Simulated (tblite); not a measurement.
## Geometry relaxation, with input and output: C2H8N2Si2 (part 1 of 4)

- system: C2H8N2Si2
- method: GFN2-xTB geometry optimisation, gas phase (tblite 0.8.0)

It belongs to a series of runs on one base structure; here: constitutional isomer.

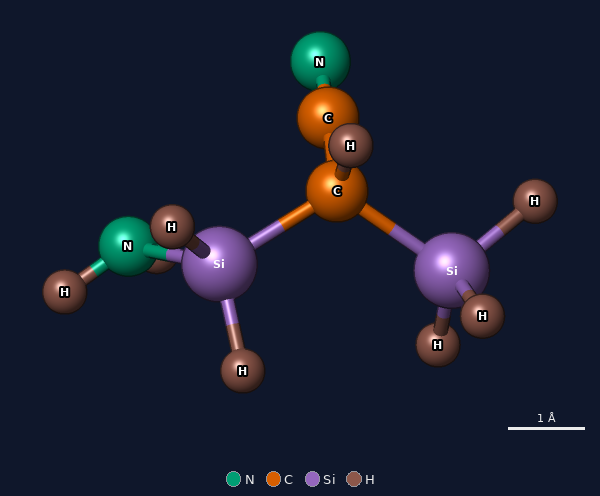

Fig. 1: The starting structure (ball-and-stick view, seen at a tilt). Bond lengths as drawn: C–C 1.45 Å, C–H 1.12 Å, C–N 1.15 Å, C–Si 1.84 to 1.86 Å, H–N 1.03 to 1.04 Å, H–Si 1.46 to 1.49 Å and N–Si 1.77 Å.

**Results in brief**

- outcome: converged
- total energy: −480.0350 eV
- hardware: 1 CPU thread, shared host
- wall time: 1.7 s
- peak memory: 0.18 GiB

**Input**
```
{"job": {"kind": "relax", "xc": "GFN2-xTB", "basis": "xTB"}, "charge": 0, "multiplicity": 1}
N     -0.180700     2.654400     0.884300
C     -0.393900     1.666800     0.332400
C     -0.641500     0.406300    -0.340100
Si    -1.814100    -0.631800     0.663200
Si     0.920200    -0.455500    -0.798900
N      2.374800     0.266900    -0.102600
H     -1.188200     0.666100    -1.286400
H     -1.157800    -1.201800     1.857800
H     -2.450700    -1.632500    -0.180100
H     -2.896900     0.271100     1.140900
H      0.813400    -1.886300    -0.523400
H      1.058700    -0.332600    -2.272500
H      3.244500    -0.265900    -0.303300
H      2.311400     0.474400     0.906800
```

The first line tells a small driver script what to run in tblite; the rest is the geometry in Å.

Run as:
```bash
OMP_NUM_THREADS=1 python <driver script> task.json out
```

**Log**
```
step      E/eV     max force
  0    -479.65884    2.529
  1    -479.83274    0.928
  2    -479.82597    3.218
  3    -479.86725    0.390
  4    -479.87476    0.261
  5    -479.89058    0.248
  6    -479.90214    0.338
  7    -479.90840    0.201
  8    -479.91282    0.187
  9    -479.91659    0.157
 10    -479.92057    0.212
 11    -479.92367    0.157
 12    -479.92605    0.115
 13    -479.92826    0.131
 14    -479.93073    0.163
 15    -479.93358    0.185
 16    -479.93630    0.158
 17    -479.93830    0.116
 18    -479.93980    0.102
 19    -479.94112    0.109
 20    -479.94233    0.125
 21    -479.94362    0.105
 22    -479.94507    0.119
 23    -479.94662    0.129
 24    -479.94812    0.096
 25    -479.94944    0.092
 26    -479.95061    0.083
 27    -479.95183    0.113
 28    -479.95313    0.112
 29    -479.95437    0.086
 30    -479.95554    0.091
 31    -479.95650    0.071
 32    -479.95712    0.054
 33    -479.95746    0.041
 34    -479.95766    0.034
 35    -479.95786    0.041
 36    -479.95812    0.050
 37    -479.95843    0.051
 38    -479.95874    0.044
 39    -479.95905    0.050
 40    -479.95937    0.050
 41    -479.95970    0.068
 42    -479.96000    0.049
 43    -479.96025    0.046
 44    -479.96055    0.045
 45    -479.96110    0.056
 46    -479.96210    0.077
 47    -479.96343    0.078
 48    -479.96427    0.103
 49    -479.96401    0.163
 50    -479.96481    0.042
 51    -479.96498    0.034
 52    -479.96568    0.045
 53    -479.96613    0.058
 54    -479.96665    0.066
 55    -479.96710    0.071
 56    -479.96781    0.114
 57    -479.96888    0.112
 58    -479.96968    0.345
 59    -479.97157    0.186
 60    -479.97352    0.279
 61    -479.97702    0.270
 62    -479.97994    0.433
 63    -479.97786    0.588
 64    -479.98720    0.402
 65    -479.98903    0.164
 66    -479.99133    0.094
 67    -479.99233    0.057
 68    -479.99272    0.061
 69    -479.99334    0.107
 70    -479.99412    0.111
 71    -479.99483    0.103
 72    -479.99542    0.040
 73    -479.99572    0.088
 74    -479.99587    0.028
 75    -479.99596    0.022
 76    -479.99611    0.035
 77    -479.99632    0.057
 78    -479.99664    0.065
 79    -479.99690    0.044
 80    -479.99705    0.031
 81    -479.99718    0.033
 82    -479.99735    0.054
 83    -479.99771    0.090
 84    -479.99837    0.123
 85    -479.99928    0.136
 86    -480.00009    0.100
 87    -480.00063    0.056
 88    -480.00102    0.073
 89    -480.00150    0.098
 90    -480.00234    0.123
 91    -480.00354    0.149
 92    -480.00497    0.122
 93    -480.00642    0.139
 94    -480.00738    0.094
 95    -480.00815    0.124
 96    -480.00906    0.188
 97    -480.01063    0.198
 98    -480.01314    0.121
 99    -480.01479    0.093
100    -480.01621    0.111
101    -480.01732    0.115
102    -480.01801    0.136
103    -480.01917    0.094
104    -480.02055    0.099
105    -480.02193    0.444
106    -480.02308    0.108
107    -480.02381    0.087
108    -480.02499    0.063
109    -480.02692    0.098
110    -480.02833    0.098
111    -480.02960    0.087
112    -480.03019    0.058
113    -480.03051    0.051
114    -480.03087    0.046
115    -480.03167    0.064
116    -480.03235    0.056
117    -480.03290    0.049
118    -480.03311    0.027
119    -480.03319    0.022
120    -480.03325    0.022
121    -480.03336    0.023
122    -480.03345    0.022
123    -480.03357    0.031
124    -480.03364    0.019
125    -480.03368    0.012
126    -480.03370    0.013
127    -480.03372    0.010
128    -480.03374    0.017
129    -480.03378    0.022
130    -480.03385    0.033
131    -480.03395    0.043
132    -480.03407    0.045
133    -480.03415    0.029
134    -480.03418    0.016
135    -480.03420    0.012
136    -480.03422    0.010
137    -480.03423    0.011
138    -480.03425    0.009
139    -480.03427    0.015
140    -480.03431    0.022
141    -480.03436    0.029
142    -480.03441    0.026
143    -480.03445    0.014
144    -480.03447    0.013
145    -480.03448    0.012
146    -480.03450    0.020
147    -480.03452    0.024
148    -480.03456    0.023
149    -480.03460    0.017
150    -480.03465    0.016
151    -480.03469    0.018
152    -480.03472    0.021
153    -480.03475    0.017
154    -480.03478    0.012
155    -480.03481    0.011
156    -480.03483    0.013
157    -480.03486    0.016
158    -480.03490    0.016
159    -480.03495    0.020
160    -480.03499    0.019
161    -480.03501    0.012
162    -480.03503    0.009
```

**Trajectory as extended XYZ (Å, eV, eV/Å), 56 of the 163 frames kept, from step=0 to step=162**
```
14
Properties=species:S:1:pos:R:3:forces:R:3 step=0 energy=-479.65884
N    -0.1807    2.6544    0.8843   -0.1690  -0.7300  -0.3790
C    -0.3939    1.6668    0.3324    0.0640  -0.1230  -0.0270
C    -0.6415    0.4063   -0.3401   -0.8310   2.1380  -0.3140
Si   -1.8141   -0.6318    0.6632   -1.1330  -0.0860   1.2110
Si    0.9202   -0.4555   -0.7989    2.3950  -0.2480  -0.7730
N     2.3748    0.2669   -0.1026   -0.3440  -0.9030   0.2120
H    -1.1882    0.6661   -1.2864    0.4380  -0.1010   0.6390
H    -1.1578   -1.2018    1.8578   -0.0510   0.0400  -0.2880
H    -2.4507   -1.6325   -0.1801    0.1140  -0.1690  -0.0950
H    -2.8969    0.2711    1.1409    0.2490  -0.2300  -0.0890
H     0.8134   -1.8863   -0.5234   -0.0990  -0.2010   0.1410
H     1.0587   -0.3326   -2.2725    0.0990   0.0350   0.2930
H     3.2445   -0.2659   -0.3033   -0.9550   0.6910   0.3370
H     2.3114    0.4744    0.9068    0.2240  -0.1130  -0.8680
14
Properties=species:S:1:pos:R:3:forces:R:3 step=3 energy=-479.86725
N    -0.1824    2.6426    0.8807    0.0760   0.2080   0.1860
C    -0.3939    1.6631    0.3274   -0.0330  -0.1470  -0.1700
C    -0.6531    0.4448   -0.3453    0.1410  -0.3010   0.0970
Si   -1.8471   -0.6292    0.6961   -0.0240   0.0630  -0.0500
Si    0.9751   -0.4610   -0.8224   -0.3150  -0.1910  -0.1290
N     2.3611    0.2387   -0.0958   -0.1390  -0.0770  -0.0250
H    -1.1783    0.6683   -1.2743    0.0200   0.1160  -0.0440
H    -1.1581   -1.2022    1.8493    0.0330  -0.0540  -0.0240
H    -2.4445   -1.6388   -0.1825    0.1350  -0.0310   0.0440
H    -2.8950    0.2665    1.1418   -0.2650   0.1330   0.1610
H     0.8094   -1.8930   -0.5178   -0.0510  -0.0100   0.0470
H     1.0664   -0.3302   -2.2682    0.2140   0.0650  -0.1990
H     3.2207   -0.2438   -0.2925    0.1930   0.0770   0.0160
H     2.3190    0.4736    0.8812    0.0150   0.1490   0.0890
14
Properties=species:S:1:pos:R:3:forces:R:3 step=6 energy=-479.90214
N    -0.1791    2.6388    0.8882   -0.0320  -0.1440  -0.0950
C    -0.3901    1.6642    0.3195    0.1220  -0.1320   0.0890
C    -0.6446    0.4268   -0.3395   -0.1620   0.2900  -0.0650
Si   -1.8647   -0.6165    0.7048   -0.0290   0.0970   0.0490
Si    0.9608   -0.4847   -0.8465    0.1440   0.0410   0.0310
N     2.3407    0.2145   -0.0937    0.0730  -0.0930   0.0620
H    -1.1692    0.6823   -1.2708    0.0650  -0.0470   0.1040
H    -1.1548   -1.2091    1.8418   -0.0440   0.0180  -0.0460
H    -2.4238   -1.6456   -0.1773    0.0580   0.0080   0.0470
H    -2.9275    0.2797    1.1630   -0.0150  -0.0590   0.0330
H     0.7994   -1.9013   -0.5096   -0.0840  -0.1480  -0.0220
H     1.0994   -0.3208   -2.2930    0.1260   0.0020  -0.0250
H     3.2316   -0.2217   -0.2862   -0.0860   0.1060  -0.0300
H     2.3213    0.4929    0.8772   -0.1360   0.0600  -0.1310
14
Properties=species:S:1:pos:R:3:forces:R:3 step=9 energy=-479.91659
N    -0.1771    2.6293    0.8886    0.0590   0.0350   0.0400
C    -0.3765    1.6522    0.3228    0.0490  -0.0130   0.0650
C    -0.6482    0.4305   -0.3400    0.0740  -0.1340  -0.0150
Si   -1.8773   -0.5998    0.7133    0.0530   0.0050  -0.0410
Si    0.9616   -0.4970   -0.8586   -0.0430  -0.0330   0.0410
N     2.3308    0.1921   -0.0883   -0.0150   0.0400  -0.0240
H    -1.1618    0.6892   -1.2660   -0.0760   0.0190  -0.1030
H    -1.1577   -1.2107    1.8328   -0.0380   0.0490   0.0120
H    -2.4048   -1.6476   -0.1684    0.0040   0.0490   0.0420
H    -2.9496    0.2815    1.1799    0.0240  -0.0660   0.0030
H     0.7841   -1.9184   -0.5089   -0.0630   0.0160  -0.1020
H     1.1333   -0.3155   -2.3074    0.0530  -0.0390   0.1240
H     3.2352   -0.1992   -0.2867    0.0570  -0.0010  -0.0540
H     2.3074    0.5130    0.8648   -0.1380   0.0740   0.0120
14
Properties=species:S:1:pos:R:3:forces:R:3 step=12 energy=-479.92605
N    -0.1676    2.6228    0.8916    0.0880  -0.0400   0.0620
C    -0.3593    1.6388    0.3346   -0.0490   0.0380  -0.0960
C    -0.6454    0.4267   -0.3456    0.0560  -0.0040  -0.0100
Si   -1.8756   -0.5883    0.7125    0.0170  -0.0500   0.0020
Si    0.9603   -0.5071   -0.8568   -0.0090  -0.0600  -0.0200
N     2.3266    0.1847   -0.0872   -0.0620   0.0380  -0.0280
H    -1.1651    0.6932   -1.2717    0.0330   0.0240   0.0380
H    -1.1655   -1.2033    1.8304    0.0270   0.0320   0.0840
H    -2.3941   -1.6420   -0.1573   -0.0510  -0.0270  -0.0440
H    -2.9575    0.2711    1.1896    0.0110  -0.0030  -0.0080
H     0.7638   -1.9297   -0.5253   -0.0390   0.0180  -0.0720
H     1.1621   -0.3192   -2.2976    0.0140  -0.0390   0.0450
H     3.2407   -0.1836   -0.2944   -0.0490   0.0570   0.0740
H     2.2759    0.5355    0.8550    0.0120   0.0180  -0.0260
14
Properties=species:S:1:pos:R:3:forces:R:3 step=15 energy=-479.93358
N    -0.1441    2.6086    0.9038    0.0360  -0.0970  -0.0190
C    -0.3522    1.6369    0.3298    0.0540   0.0100   0.0080
C    -0.6359    0.4227   -0.3506   -0.1420   0.1130   0.0370
Si   -1.8707   -0.5885    0.7123    0.0050  -0.0240   0.0200
Si    0.9580   -0.5231   -0.8581    0.0100   0.0830   0.0080
N     2.3126    0.1869   -0.0905    0.0060   0.0420   0.0360
H    -1.1621    0.6997   -1.2714    0.0620  -0.0390   0.0320
H    -1.1671   -1.1909    1.8434    0.0260   0.0280   0.0360
H    -2.3950   -1.6419   -0.1562   -0.0250  -0.0220  -0.0280
H    -2.9601    0.2615    1.1948    0.0400   0.0030  -0.0370
H     0.7401   -1.9384   -0.5512   -0.0320  -0.1310   0.0050
H     1.1873   -0.3295   -2.2839    0.0070  -0.0230  -0.1600
H     3.2365   -0.1616   -0.2875   -0.0570   0.0370   0.0600
H     2.2522    0.5570    0.8433    0.0090   0.0190   0.0030
14
Properties=species:S:1:pos:R:3:forces:R:3 step=18 energy=-479.93980
N    -0.1146    2.5895    0.9172    0.0590   0.0450   0.0190
C    -0.3394    1.6333    0.3256    0.0390  -0.0500   0.0800
C    -0.6391    0.4248   -0.3505    0.0090  -0.0690   0.0000
Si   -1.8671   -0.5919    0.7148   -0.0180  -0.0240   0.0100
Si    0.9539   -0.5321   -0.8621   -0.0170   0.0020  -0.0570
N     2.2968    0.1935   -0.0894   -0.0320   0.0190   0.0280
H    -1.1543    0.7030   -1.2712   -0.0440  -0.0210  -0.0730
H    -1.1651   -1.1757    1.8592    0.0160   0.0170  -0.0190
H    -2.3971   -1.6440   -0.1573    0.0190   0.0090   0.0220
H    -2.9595    0.2538    1.1960    0.0200   0.0200  -0.0350
H     0.7138   -1.9586   -0.5757    0.0220   0.0530   0.0040
H     1.2129   -0.3424   -2.2896   -0.0450  -0.0270  -0.0520
H     3.2282   -0.1360   -0.2738    0.0060  -0.0170   0.0090
H     2.2298    0.5823    0.8347   -0.0340   0.0410   0.0650
14
Properties=species:S:1:pos:R:3:forces:R:3 step=21 energy=-479.94362
N    -0.0915    2.5818    0.9235    0.0370  -0.0670  -0.0170
C    -0.3283    1.6254    0.3353   -0.0230  -0.0380  -0.0170
C    -0.6428    0.4222   -0.3510    0.0690   0.0020  -0.0360
Si   -1.8655   -0.5985    0.7165    0.0250   0.0410  -0.0250
Si    0.9518   -0.5311   -0.8699    0.0270   0.0010  -0.0120
N     2.2866    0.2023   -0.0839   -0.0280  -0.0350   0.0120
H    -1.1554    0.6988   -1.2780   -0.0070   0.0080   0.0730
H    -1.1604   -1.1655    1.8658    0.0170  -0.0110  -0.0130
H    -2.3984   -1.6452   -0.1565    0.0140  -0.0350   0.0150
H    -2.9530    0.2540    1.1880   -0.0340   0.0440  -0.0040
H     0.7068   -1.9605   -0.5862    0.0460   0.0940   0.0010
H     1.2130   -0.3537   -2.3023   -0.0470  -0.0080   0.0280
H     3.2206   -0.1277   -0.2635   -0.0510   0.0120   0.0310
H     2.2156    0.5972    0.8399   -0.0450  -0.0060  -0.0360
14
Properties=species:S:1:pos:R:3:forces:R:3 step=24 energy=-479.94812
N    -0.0534    2.5593    0.9310    0.0000  -0.0960  -0.0030
C    -0.3140    1.6079    0.3443    0.0240   0.0280  -0.0850
C    -0.6361    0.4153   -0.3563   -0.0640   0.0300   0.0230
Si   -1.8621   -0.5973    0.7163    0.0060   0.0290  -0.0060
Si    0.9520   -0.5326   -0.8847    0.0000   0.0540   0.0340
N     2.2660    0.2042   -0.0743    0.0380  -0.0100   0.0020
H    -1.1579    0.6979   -1.2759    0.0070   0.0390   0.0680
H    -1.1525   -1.1535    1.8700   -0.0090  -0.0030  -0.0320
H    -2.3934   -1.6522   -0.1500    0.0180  -0.0160   0.0330
H    -2.9537    0.2609    1.1799    0.0220   0.0010  -0.0260
H     0.7019   -1.9518   -0.6005    0.0400  -0.0700   0.0270
H     1.2128   -0.3688   -2.3157   -0.0230   0.0310  -0.0160
H     3.2053   -0.1106   -0.2451    0.0100  -0.0050   0.0250
H     2.1844    0.6209    0.8387   -0.0700  -0.0110  -0.0460
14
Properties=species:S:1:pos:R:3:forces:R:3 step=27 energy=-479.95183
N    -0.0178    2.5297    0.9408    0.0300   0.0460   0.0470
C    -0.2974    1.5941    0.3395    0.0240   0.0410   0.0150
C    -0.6364    0.4103   -0.3588   -0.0120  -0.0200  -0.0230
Si   -1.8604   -0.5918    0.7164   -0.0290  -0.0500   0.0210
Si    0.9505   -0.5324   -0.8951   -0.0260  -0.0720  -0.0080
N     2.2509    0.2019   -0.0666    0.0030   0.0100  -0.0370
H    -1.1606    0.7052   -1.2672   -0.0610   0.0390  -0.0870
H    -1.1474   -1.1434    1.8685   -0.0040   0.0010   0.0010
H    -2.3839   -1.6605   -0.1379    0.0060  -0.0030   0.0230
H    -2.9544    0.2673    1.1716    0.0210   0.0020  -0.0240
H     0.7019   -1.9543   -0.6101    0.0460  -0.0310   0.0160
H     1.2135   -0.3762   -2.3282   -0.0310   0.0480   0.0190
H     3.1964   -0.0941   -0.2253    0.0670  -0.0250   0.0320
H     2.1444    0.6437    0.8302   -0.0340   0.0150   0.0050
14
Properties=species:S:1:pos:R:3:forces:R:3 step=29 energy=-479.95437
N     0.0054    2.5138    0.9493    0.0250   0.0440   0.0100
C    -0.2868    1.5901    0.3352   -0.0100  -0.0050   0.0760
C    -0.6406    0.4086   -0.3619    0.0360   0.0440  -0.0650
Si   -1.8600   -0.5937    0.7168    0.0160  -0.0060  -0.0090
Si    0.9485   -0.5328   -0.8995   -0.0050  -0.0780  -0.0100
N     2.2456    0.2036   -0.0650   -0.0250  -0.0080  -0.0460
H    -1.1685    0.7124   -1.2666   -0.0370   0.0030  -0.0670
H    -1.1439   -1.1382    1.8668    0.0150  -0.0150   0.0490
H    -2.3795   -1.6671   -0.1286   -0.0170  -0.0400  -0.0130
H    -2.9488    0.2729    1.1599   -0.0310   0.0230   0.0080
H     0.7126   -1.9572   -0.6110    0.0350  -0.0090   0.0090
H     1.2020   -0.3755   -2.3348   -0.0240   0.0470   0.0310
H     3.1952   -0.0910   -0.2088    0.0020  -0.0040   0.0540
H     2.1179    0.6538    0.8259    0.0200   0.0040  -0.0270
```

Hardware: one thread of Arm Neoverse N1. The machine was shared with other jobs.
